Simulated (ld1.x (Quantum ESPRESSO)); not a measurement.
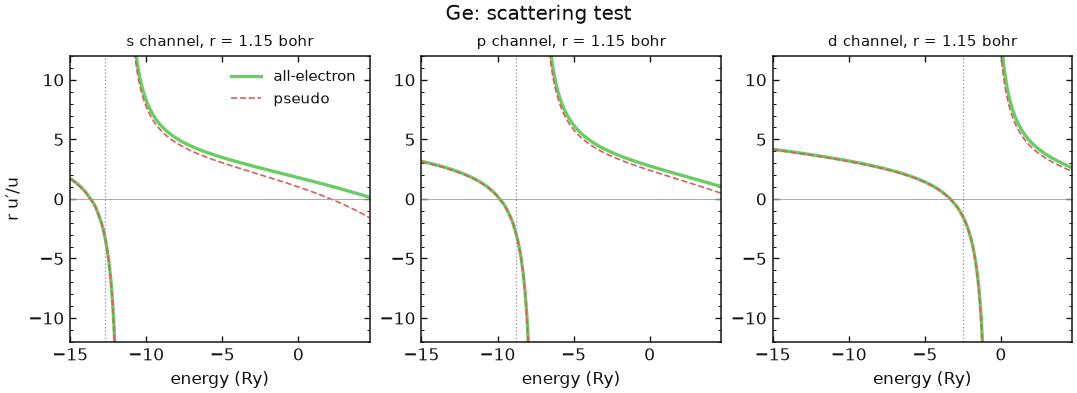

Logarithmic derivatives r u′/u at the test radius against energy, all-electron atom (solid) and pseudo-atom (dashed). Here u = r R(r). The dotted line marks the reference energy of the channel.

- Element: Ge
- Generator: ld1.x (Quantum ESPRESSO) 7.5
- Type: norm-conserving RRKJ (Kleinman–Bylander form)
- Functional: BP86
- Relativity: scalar-relativistic
- Frozen core: [Ne]
- Valence charge: 22
- Reference configuration: 3s2 3p6 3d10 4s2 4p1.5 (charge +0.5)
- Partial waves: 3p (bound): rc 0.75 bohr; 3d (bound): rc 0.90 bohr; 3s (bound): rc 1.05 bohr
- Local potential: the s channel
- Core correction: a·sin(br)/r model core inside 0.45 bohr

List the energies at which the logarithmic derivative diverges.

Answer. s: all-electron at -11.6 Ry, pseudo at -11.6 Ry; p: all-electron at -7.4 Ry, pseudo at -7.4 Ry; d: all-electron at -0.7 Ry, pseudo at -0.7 Ry.

At which energies does the logarithmic derivative pass through zero?

Answer. s: all-electron -13.7 Ry, pseudo -13.7 and 2.1 Ry; p: all-electron -9.9 Ry, pseudo -9.9 Ry; d: all-electron -3.3 Ry, pseudo -3.3 Ry.

The potential isn't sound: the pseudo-atom misses its own reference levels by up to 2.57 eV.

Cost: the run behind this took 3.2 s (wall time) on one thread (processor not recorded).
